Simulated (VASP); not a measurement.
# 2H-MoTe2 monolayer and its bilayer, part 2 of 5

What are the lattice, gap and band positions of 2H-MoTe2 monolayer, and what does a second sheet change?

VASP 6.6.1, plane waves and PAW; the level of theory is named at each step.

So far, gap on the k-mesh (eV): step 2 (relaxing the monolayer) 1.19.

## Step 4: Potential and states of the slab

Level of this step: PBE with D3(BJ), no spin polarisation; plane waves and PAW (Mo, Te) (VASP).

A static run writes the electrostatic potential without exchange and correlation (LVHAR), which is flat in the vacuum and gives the level to count from. The dipole correction cancels the field that unlike faces would set up across the vacuum.

Contents of INCAR:

```
SYSTEM = Te2Mo
PREC = Normal
ENCUT = 350
EDIFF = 1E-06
NELM = 120
ISMEAR = 0
SIGMA = 0.03
LREAL = .FALSE.
ALGO = Fast
GGA = PE
IVDW = 12
NBANDS = 15
LASPH = .TRUE.
LORBIT = 11
LWAVE = .FALSE.
LCHARG = .TRUE.
IDIPOL = 3
LDIPOL = .TRUE.
DIPOL = 0.5 0.5 0.5
LVHAR = .TRUE.
LVACPOTAV = .TRUE.
NEDOS = 1500
LELF = .TRUE.
```

Contents of POSCAR:

```
Te2Mo
1.0
    3.4973337260      0.0000000000      0.0000000000
   -1.7486668630      3.0287798522      0.0000000000
    0.0000000000      0.0000000000     22.0000000000
Mo Te
1 2
Direct
    0.3333333333      0.6666666667      0.5000000000
    0.6666666667      0.3333333333      0.4174975803
    0.6666666667      0.3333333333      0.5825024197
```

Contents of KPOINTS:

```
Automatic mesh
0
Gamma
12 12 1
0 0 0
```

Contents of KPOINTS_OPT:

```
Line mode
14
Line-mode
Reciprocal
  0.00000000   0.00000000   0.00000000 GAMMA
  0.50000000   0.00000000   0.00000000 M

  0.50000000   0.00000000   0.00000000 M
  0.33333333   0.33333333   0.00000000 K

  0.33333333   0.33333333   0.00000000 K
  0.00000000   0.00000000   0.00000000 GAMMA
```

The projector-augmented-wave data sets are Mo and Te (PBE family, release 64).

Started as:

```sh
mpirun -np 4 vasp_std
```

What it wrote:

```text
[banner, memory and clock lines left out]
running    4 mpi-ranks, on    1 nodes
 distrk:  each k-point on    4 cores,    1 groups
 distr:  one band on    1 cores,    4 groups

 POSCAR found type information on POSCAR MoTe
 POSCAR found :  2 types and       3 ions
 LDA part: xc-table for (Slater+PW92), standard interpolation
|                                                                             |
|           W    W    AA    RRRRR   N    N  II  N    N   GGGG   !!!           |
|           W    W   A  A   R    R  NN   N  II  NN   N  G    G  !!!           |
|           W    W  A    A  R    R  N N  N  II  N N  N  G       !!!           |
|           W WW W  AAAAAA  RRRRR   N  N N  II  N  N N  G  GGG   !            |
|           WW  WW  A    A  R   R   N   NN  II  N   NN  G    G                |
|           W    W  A    A  R    R  N    N  II  N    N   GGGG   !!!           |
|                                                                             |
|     The number of bands has been changed from the values supplied in        |
|     The orbitals not found in the WAVECAR file will be initialized with     |
|     random numbers, which is usually adequate. For correlated               |
|     calculations, however, you should redo the groundstate calculation.     |
|     I found NBANDS = 15. Now, NBANDS = 16.                                  |
|                                                                             |

 POSCAR, INCAR and KPOINTS ok, starting setup
 FFT: planning ... GRIDC
 FFT: planning ... GRID_SOFT
 FFT: planning ... GRID
 WAVECAR not read
 entering main loop
       N       E                     dE             d eps       ncg     rms          rms(c)
DAV:   1     0.927401608575E+02    0.92740E+02   -0.47655E+03   608   0.598E+02
DAV:   2    -0.104958672380E+02   -0.10324E+03   -0.96191E+02   912   0.129E+02
DAV:   3    -0.185199256841E+02   -0.80241E+01   -0.79257E+01   832   0.438E+01
DAV:   4    -0.187111262239E+02   -0.19120E+00   -0.19108E+00   832   0.814E+00
DAV:   5    -0.187152446621E+02   -0.41184E-02   -0.41184E-02   976   0.108E+00    0.159E+01
RMM:   6    -0.182676858635E+02    0.44756E+00   -0.13832E+00   657   0.583E+00    0.679E+00
RMM:   7    -0.182124071614E+02    0.55279E-01   -0.75815E-01   703   0.393E+00    0.459E+00
RMM:   8    -0.180173709688E+02    0.19504E+00   -0.42238E-01   679   0.351E+00    0.633E-01
RMM:   9    -0.180145927923E+02    0.27782E-02   -0.35420E-02   733   0.132E+00    0.259E-01
RMM:  10    -0.180141544834E+02    0.43831E-03   -0.64764E-03   742   0.443E-01    0.167E-01
RMM:  11    -0.180140131180E+02    0.14137E-03   -0.15539E-03   786   0.207E-01    0.582E-02
RMM:  12    -0.180140451005E+02   -0.31982E-04   -0.45669E-04   754   0.103E-01    0.369E-02
RMM:  13    -0.180141617823E+02   -0.11668E-03   -0.12948E-04   817   0.539E-02    0.183E-02
RMM:  14    -0.180144498646E+02   -0.28808E-03   -0.88871E-05   744   0.374E-02    0.182E-02
RMM:  15    -0.180145840835E+02   -0.13422E-03   -0.28674E-05   722   0.227E-02    0.606E-03
RMM:  16    -0.180146571224E+02   -0.73039E-04   -0.67085E-06   669   0.125E-02    0.283E-03
RMM:  17    -0.180146898230E+02   -0.32701E-04   -0.33963E-06   611   0.706E-03    0.258E-03
RMM:  18    -0.180147014355E+02   -0.11613E-04   -0.12710E-06   572   0.420E-03    0.131E-03
RMM:  19    -0.180147036080E+02   -0.21725E-05   -0.24947E-07   464   0.231E-03    0.763E-04
RMM:  20    -0.180147046054E+02   -0.99744E-06   -0.10251E-07   404   0.155E-03
|                                                                             |
|           W    W    AA    RRRRR   N    N  II  N    N   GGGG   !!!           |
|           W    W   A  A   R    R  NN   N  II  NN   N  G    G  !!!           |
|           W    W  A    A  R    R  N N  N  II  N N  N  G       !!!           |
|           W WW W  AAAAAA  RRRRR   N  N N  II  N  N N  G  GGG   !            |
|           WW  WW  A    A  R   R   N   NN  II  N   NN  G    G                |
|           W    W  A    A  R    R  N    N  II  N    N   GGGG   !!!           |
|                                                                             |
|     Did not find any points to average over, which means that no vacuum     |
|     field-free region was found. Please increase the size of  your cell     |
|     in the dimension of the dipole correction to obtain accurate            |
|     workfunction values.                                                    |
|                                                                             |

   1 F= -.19222947E+02 E0= -.19222947E+02  d E =-.639297E-12
 Start KPOINTS_OPT (optional k-point list driver)
k-point batch [1-19\42]
       N       E                     dE             ncg
DAV:   1     0.936416518282E+02   -0.55529E+04      608
DAV:   2    -0.168761589740E+04   -0.17813E+04      920
DAV:   3    -0.184048305116E+04   -0.15287E+03      840
DAV:   4    -0.184421079016E+04   -0.37277E+01      792
DAV:   5    -0.184428032502E+04   -0.69535E-01      936
DAV:   6    -0.184428169326E+04   -0.13682E-02      888
DAV:   7    -0.184428172351E+04   -0.30251E-04      944
DAV:   8    -0.184428172419E+04   -0.67633E-06      648
[...]
k-point batch [39-42\42]
       N       E                     dE             ncg
DAV:   1     0.653968920857E+04   -0.13938E+03      128
DAV:   2     0.620691537877E+04   -0.33277E+03      176
DAV:   3     0.617571016937E+04   -0.31205E+02      184
DAV:   4     0.617475045345E+04   -0.95972E+00      160
DAV:   5     0.617473009509E+04   -0.20358E-01      184
DAV:   6     0.617472947073E+04   -0.62436E-03      176
DAV:   7     0.617472945098E+04   -0.19751E-04      184
DAV:   8     0.617472945039E+04   -0.59499E-06      160
```

Wall time 7.8 s (4 MPI ranks of AMD EPYC 9R45, shared host); peak memory 0.53 GiB.

Parts of OUTCAR (step 4):

```text
The static configuration has the point symmetry D_3h.

 Found     19 irreducible k-points:

   k-points           NKPTS =     19   k-points in BZ     NKDIM =     19   number of bands    NBANDS=     16

   NELECT =      18.0000    total number of electrons

 E-fermi :  -0.9637

 k-point     1 :       0.0000    0.0000    0.0000
  band No.  band energies     occupation
    ...
      5      -2.7024      2.00000
      6      -2.7024      2.00000
      7      -1.9237      2.00000
      8      -1.9237      2.00000
      9      -1.6957      2.00000
     10       2.1621      0.00000
     11       2.1621      0.00000
     12       2.4245      0.00000
     13       2.4245      0.00000
     14       3.0488      0.00000
    ...

 k-point     2 :       0.0833   -0.0000    0.0000
  band No.  band energies     occupation
    ...
      5      -2.9184      2.00000
      6      -2.6190      2.00000
      7      -2.0533      2.00000
      8      -1.8608      2.00000
      9      -1.6950      2.00000
     10       1.7333      0.00000
     11       1.8257      0.00000
     12       2.2053      0.00000
     13       2.2346      0.00000
     14       3.2170      0.00000
    ...

 Edisp (eV)   -1.20824

  Total      -0.00397    -0.00397    -0.05726    -0.00000     0.00000     0.00000
  in kB      -0.02731    -0.02731    -0.39370    -0.00000     0.00000     0.00000
  external pressure =       -0.15 kB  Pullay stress =        0.00 kB

 POSITION                                       TOTAL-FORCE (eV/Angst)
 -----------------------------------------------------------------------------------
     -0.00000      2.01919     11.00000         0.000000      0.000000      0.000000
      1.74867      1.00959      9.18495        -0.000000     -0.000000     -0.002643
      1.74867      1.00959     12.81505        -0.000000      0.000000      0.002643
 -----------------------------------------------------------------------------------
    total drift:                                0.000000     -0.000000      0.000000

  FREE ENERGIE OF THE ION-ELECTRON SYSTEM (eV)
  ---------------------------------------------------
  free  energy   TOTEN  =       -19.2229467082 eV

  energy  without entropy=      -19.2229467082  energy(sigma->0) =      -19.22294671

 vacuum level on the upper side and lower side of the slab         3.739         3.739

[... 9 parts as in an earlier step ...]

[... 5 further parts left out ...]
```

This step gave:

- electronic cycles: 20
- Fermi energy: -0.9637 eV
- least gap on mesh and path: 1.192 eV
- least direct gap on mesh and path: 1.192 eV
- vacuum levels: 3.739, 3.739 eV
- ionisation potentials of the upper and lower face: 4.836, 4.836 eV
- electron affinities of the upper and lower face: 3.644, 3.644 eV

Electronic bands along the path, in eV, zero at the valence-band top; v1 is the highest filled band, c1 the lowest empty one:

```
point     v4     v3     v2     v1    c1    c2    c3    c4
    Γ  -1.61  -0.83  -0.83  -0.60  3.26  3.26  3.52  3.52
    M  -2.28  -1.72  -0.79  -0.19  1.49  1.79  3.34  3.73
    K  -3.06  -2.93  -1.79   0.00  1.19  1.80  2.61  4.19
    Γ  -1.61  -0.83  -0.83  -0.60  3.26  3.26  3.52  3.52
```

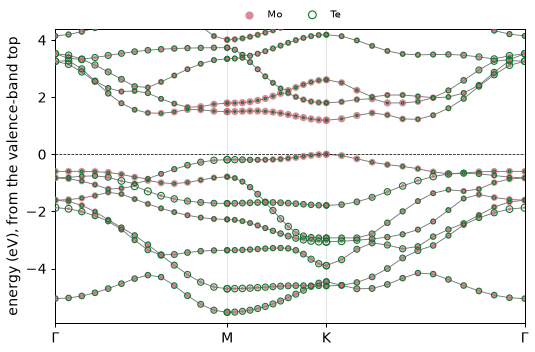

Electronic bands along the path; dots are coloured as in the legend, and their area grows with the weight.

Zero at the Fermi level. Planar average of the electrostatic potential against height:

| height (Å) | planar average of the electrostatic potential (eV) |
| --- | --- |
| 0 | 4.70 |
| 2 | 4.70 |
| 4 | 4.70 |
| 6 | 4.69 |
| 8 | 2.24 |
| 10 | -5.55 |
| 12 | -5.55 |
| 14 | 2.24 |
| 16 | 4.69 |
| 18 | 4.70 |
| 20 | 4.70 |

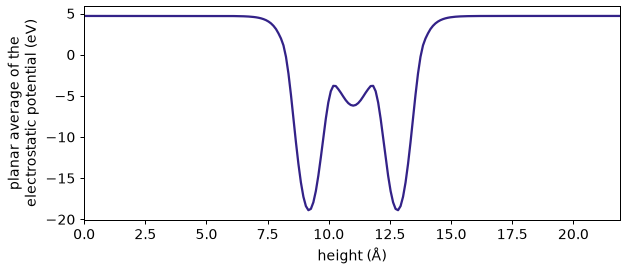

Planar average of the electrostatic potential, plotted against height.

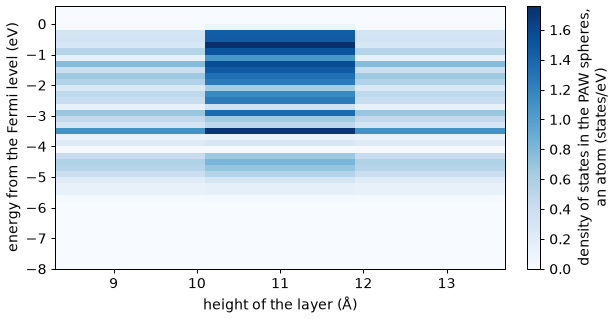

Density of states in the PAW spheres, an atom over height of the layer and energy from the Fermi level.

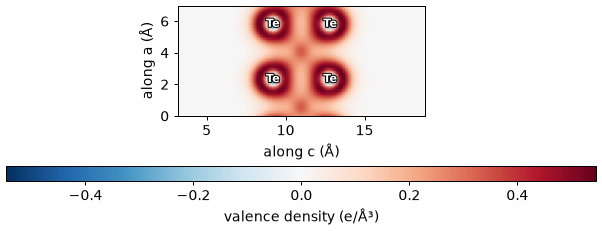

Valence density in the ca plane at fractional y = 0.333, with atoms of Te within 0.2 Å of it. It is the smooth field of the valence electrons, not physical close to the nuclei. The far vacuum is left out of the map.

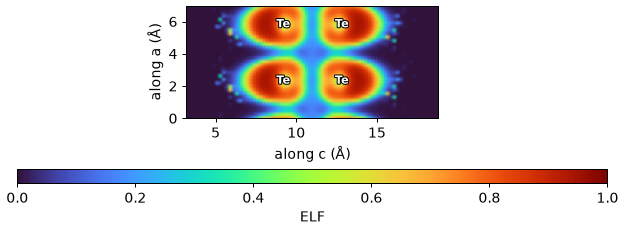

ELF in the ca plane at fractional y = 0.333, with atoms of Te within 0.2 Å of it. It is the smooth field of the valence electrons, not physical close to the nuclei. The far vacuum is left out of the map.

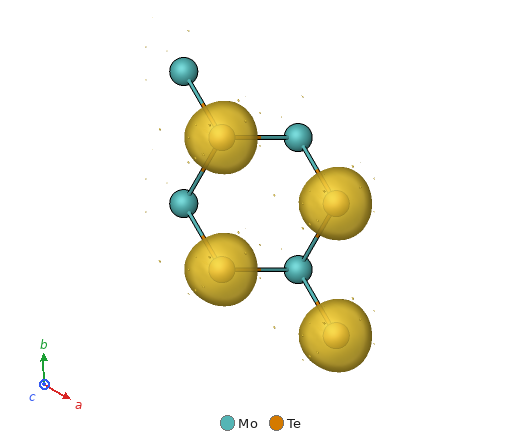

Surface of ELF = 0.85. 2×2×1 cells are drawn.

The map of layer states is cut here 0.5 eV above the Fermi level, so it leaves out the states above that.

The vacuum level lies 4.84 eV above the highest filled level at the upper face; both faces agree, as the slab has next to no dipole.

The program found no field-free point at its default tolerance, but its printed level agrees with the flat part of the planar average.

## Step 5: The slab in a field, field -0.1

A field across the slab, with the atoms held, gives the electronic response: the dipole changes linearly with the field, and the energy has a linear term from the slab's own dipole and a quadratic one from its polarisability.

INCAR, as its differences from that of step 4:

```diff
@@ -15,3 +15,4 @@
 LWAVE = .FALSE.
-LCHARG = .TRUE.
+LCHARG = .FALSE.
+KPAR = 4
 IDIPOL = 3
@@ -19,5 +20,2 @@
 DIPOL = 0.5 0.5 0.5
-LVHAR = .TRUE.
-LVACPOTAV = .TRUE.
-NEDOS = 1500
-LELF = .TRUE.
+EFIELD = -0.1
```

POSCAR is that of step 4.

KPOINTS is that of step 4.

Started as:

```sh
mpirun -np 4 vasp_std
```

What it wrote:

```text
[... set-up lines as in an earlier step ...]
 entering main loop
       N       E                     dE             d eps       ncg     rms          rms(c)
DAV:   1     0.943713594586E+02    0.94371E+02   -0.47261E+03   570   0.637E+02
DAV:   2    -0.986023772526E+01   -0.10423E+03   -0.97596E+02   915   0.135E+02
DAV:   3    -0.185148696231E+02   -0.86546E+01   -0.85546E+01   787   0.471E+01
DAV:   4    -0.187289868212E+02   -0.21412E+00   -0.21380E+00   802   0.921E+00
DAV:   5    -0.187324369952E+02   -0.34502E-02   -0.34500E-02   930   0.109E+00    0.159E+01
RMM:   6    -0.182696765952E+02    0.46276E+00   -0.14542E+00   623   0.633E+00    0.676E+00
RMM:   7    -0.182074289850E+02    0.62248E-01   -0.84720E-01   631   0.434E+00    0.461E+00
RMM:   8    -0.180195378678E+02    0.18789E+00   -0.44969E-01   617   0.386E+00    0.690E-01
RMM:   9    -0.180168917103E+02    0.26462E-02   -0.41234E-02   685   0.144E+00    0.298E-01
RMM:  10    -0.180164414082E+02    0.45030E-03   -0.69157E-03   707   0.458E-01    0.248E-01
RMM:  11    -0.180160812243E+02    0.36018E-03   -0.23028E-03   667   0.291E-01    0.141E-01
RMM:  12    -0.180158901119E+02    0.19111E-03   -0.85331E-04   695   0.166E-01    0.234E-02
RMM:  13    -0.180161872128E+02   -0.29710E-03   -0.12374E-03   694   0.141E-01    0.694E-02
RMM:  14    -0.180162164978E+02   -0.29285E-04   -0.13801E-04   680   0.762E-02    0.186E-02
RMM:  15    -0.180163581111E+02   -0.14161E-03   -0.57509E-05   684   0.397E-02    0.650E-03
RMM:  16    -0.180164666812E+02   -0.10857E-03   -0.14860E-05   683   0.209E-02    0.460E-03
RMM:  17    -0.180165153102E+02   -0.48629E-04   -0.63038E-06   644   0.133E-02    0.722E-03
RMM:  18    -0.180165467718E+02   -0.31462E-04   -0.34849E-06   549   0.864E-03    0.225E-03
RMM:  19    -0.180165523768E+02   -0.56050E-05   -0.71053E-07   480   0.408E-03    0.930E-04
RMM:  20    -0.180165554215E+02   -0.30447E-05   -0.32434E-07   440   0.256E-03    0.370E-04
RMM:  21    -0.180165558493E+02   -0.42779E-06   -0.60584E-08   278   0.165E-03
   1 F= -.19224798E+02 E0= -.19224798E+02  d E =-.993709E-16
```

The job ended after 5 s (4 MPI ranks; peak memory 0.68 GiB).

Parts of OUTCAR (step 5):

```text
   NELECT =      18.0000    total number of electrons

 dipolmoment           0.000000      0.000000     -0.036955 electrons x Angstroem

 E-fermi :  -0.9375

 k-point     1 :       0.0000    0.0000    0.0000
  band No.  band energies     occupation
    ...
      5      -2.7030      2.00000
      6      -2.7030      2.00000
      7      -1.9243      2.00000
      8      -1.9243      2.00000
      9      -1.6962      2.00000
     10       2.1613      0.00000
     11       2.1613      0.00000
     12       2.4241      0.00000
     13       2.4241      0.00000
     14       2.9190      0.00000
    ...

 Edisp (eV)   -1.20824

  Total      -0.00297    -0.00297    -0.05935     0.00000     0.00000    -0.00000
  in kB      -0.02039    -0.02039    -0.40806     0.00000     0.00000    -0.00000
  external pressure =       -0.15 kB  Pullay stress =        0.00 kB

 POSITION                                       TOTAL-FORCE (eV/Angst)
 -----------------------------------------------------------------------------------
     -0.00000      2.01919     11.00000        -0.000000      0.000000     -0.015456
      1.74867      1.00959      9.18495         0.000000      0.000000      0.004871
      1.74867      1.00959     12.81505         0.000000      0.000000      0.010585
 -----------------------------------------------------------------------------------
    total drift:                                0.000000     -0.000000      0.000029

  FREE ENERGIE OF THE ION-ELECTRON SYSTEM (eV)
  ---------------------------------------------------
  free  energy   TOTEN  =       -19.2247979520 eV

  energy  without entropy=      -19.2247979520  energy(sigma->0) =      -19.22479795

 vacuum level on the upper side and lower side of the slab         4.390         2.930

[... 8 parts as in an earlier step ...]

[... 9 further parts left out ...]
```

This step gave:

| Quantity | Value |
| --- | --- |
| electronic cycles | 21 |
| Fermi energy | -0.9375 eV |
| dipole moment | 0, 0, -0.03696 e·Å |

VASP counts the dipole in electrons times Å, so a positive number points the physical dipole along −c. A positive EFIELD is likewise a physical field along −c.

Energy at zero smearing: -19.22480 eV.

## Step 6: The slab in a field, field 0.1

INCAR, as its differences from that of step 5:

```diff
@@ -20,2 +20,2 @@
 DIPOL = 0.5 0.5 0.5
-EFIELD = -0.1
+EFIELD = 0.1
```

POSCAR is that of step 5.

KPOINTS is that of step 5.

Started as:

```sh
mpirun -np 4 vasp_std
```

What it wrote:

```text
[... set-up lines as in an earlier step ...]
 entering main loop
       N       E                     dE             d eps       ncg     rms          rms(c)
DAV:   1     0.941466414718E+02    0.94147E+02   -0.47294E+03   570   0.637E+02
DAV:   2    -0.965162441041E+01   -0.10380E+03   -0.96056E+02   899   0.135E+02
DAV:   3    -0.184816867249E+02   -0.88301E+01   -0.87100E+01   787   0.475E+01
DAV:   4    -0.187274882621E+02   -0.24580E+00   -0.24482E+00   765   0.953E+00
[...]
RMM:  19    -0.180165508451E+02   -0.36240E-05   -0.55531E-07   460   0.376E-03    0.101E-03
RMM:  20    -0.180165553354E+02   -0.44903E-05   -0.34861E-07   445   0.263E-03    0.363E-04
RMM:  21    -0.180165557852E+02   -0.44976E-06   -0.85031E-08   313   0.177E-03
   1 F= -.19224798E+02 E0= -.19224798E+02  d E =-.385706E-15
```

Wall time 5.2 s (4 MPI ranks); peak memory 0.68 GiB; 19 s of CPU time.

Parts of OUTCAR (step 6):

```text
 Edisp (eV)   -1.20824

  Total      -0.00292    -0.00292    -0.05935     0.00000     0.00000     0.00000
  in kB      -0.02006    -0.02006    -0.40803     0.00000     0.00000     0.00000
  external pressure =       -0.15 kB  Pullay stress =        0.00 kB

 POSITION                                       TOTAL-FORCE (eV/Angst)
 -----------------------------------------------------------------------------------
     -0.00000      2.01919     11.00000        -0.000000     -0.000000      0.015451
      1.74867      1.00959      9.18495         0.000000     -0.000000     -0.010481
      1.74867      1.00959     12.81505        -0.000000      0.000000     -0.004970
 -----------------------------------------------------------------------------------
    total drift:                                0.000000     -0.000000     -0.000018

  FREE ENERGIE OF THE ION-ELECTRON SYSTEM (eV)
  ---------------------------------------------------
  free  energy   TOTEN  =       -19.2247978879 eV

  energy  without entropy=      -19.2247978879  energy(sigma->0) =      -19.22479789

[... 2 parts as in an earlier step ...]

[... 1 further part left out ...]
[key lines of the parts left out:]
E-fermi :  -0.9413
```

Numbers from this step:

| Item | Value |
| --- | --- |
| Fermi energy | -0.9413 eV |
| dipole moment | 0, 0, 0.03695 e·Å |

Energy at zero smearing: -19.22480 eV.

[end of part 2 of 5]

[Lines on the potential files, build, host, timing and source positions are cut from VASP's logs without a mark.]

[Logs are printed without paths, hosts, clocks, repeated set-up lines and the standing remarks that a program may print on its own settings, such as how far it seeks lower states.]

[Hosts, paths, dates, database ids (printed as entryN), source tags and the programs' standing remarks are cut or masked in the printed files.]

[Runs that stopped without an error message from VASP are left out.]

[In band tables of VASP the shares of atoms and orbitals are scaled to a sum of 1 inside the atoms' spheres.]
